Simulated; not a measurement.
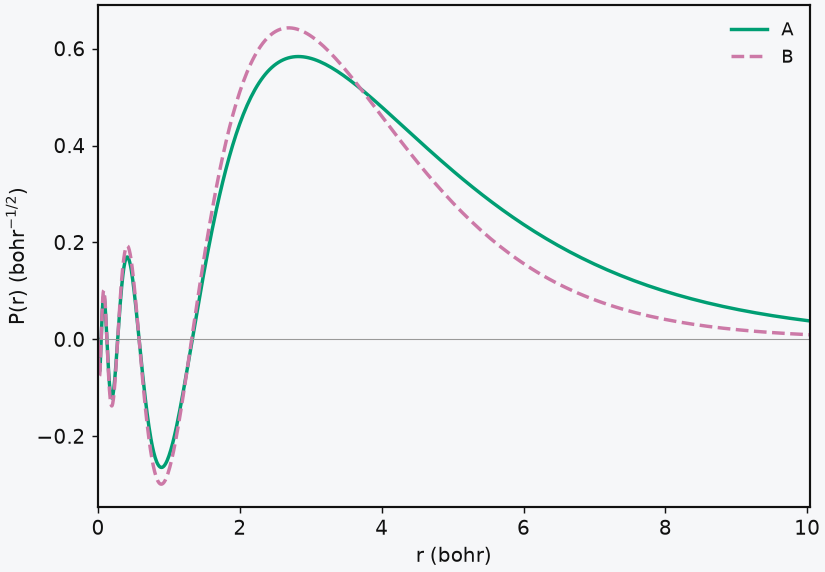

Two charge states of flerovium were computed: Fl in [Rn] 5f14 6d10 7s2 7p2 (both spins equally filled); Fl⁺ in [Rn] 5f14 6d10 7s1 7p2 (7s: 1 up, 0 down, 7p: 1 up, 1 down). Computed with the in-house radial solver: scalar-relativistic Kohn-Sham, r2SCAN, spin-polarised, spherical densities, finite nucleus.

The plot shows P(r) = r R(r) of the 7p down orbital in both runs (large components where relativistic).

**Assign A and B.**

A is Fl in [Rn] 5f14 6d10 7s2 7p2 (both spins equally filled) (⟨r⟩ = 3.58 bohr, eigenvalue −3.19 eV); B is Fl⁺ in [Rn] 5f14 6d10 7s1 7p2 (7s: 1 up, 0 down, 7p: 1 up, 1 down) (⟨r⟩ = 3.16 bohr, eigenvalue −9.83 eV). Fewer electrons screen less, so the orbital shrinks.

Run times: two timed runs behind this needed 0.43 s of wall time each, on one thread (processor not recorded).
